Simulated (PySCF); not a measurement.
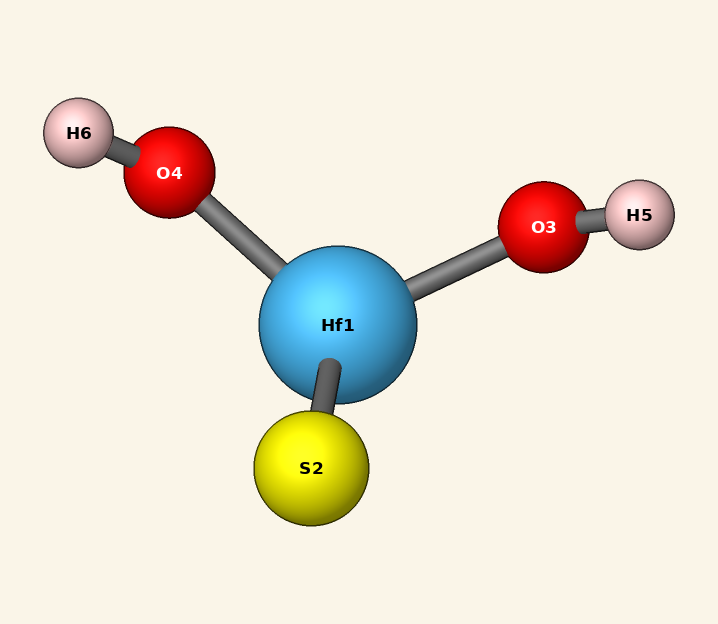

The questions are on Mulliken charges. Charge 0, singlet. Computed geometry: PBE0/def2-SVP with core potentials optimisation. Properties computed with RKS-based PBE0, Hf def2-SVP with ECP60, S def2-SVP, O def2-SVP, H def2-SVP; scalar-relativistic core potentials; density fitting (PySCF 2.14.0).

List the Mulliken charges.

```json
{"atom": "Hf1", "value (e)": "0.86"}
{"atom": "S2", "value (e)": "−0.40"}
{"atom": "O3", "value (e)": "−0.45"}
{"atom": "O4", "value (e)": "−0.45"}
{"atom": "H5", "value (e)": "0.22"}
{"atom": "H6", "value (e)": "0.22"}
```

Mulliken values depend strongly on the basis set and can even reverse the polarity of a bond. The search tried a few shapes and spins; others may lie lower.

Timing: the PySCF run behind this (6 atoms in its input) took 38 s of wall time on 4 threads (processor not recorded).
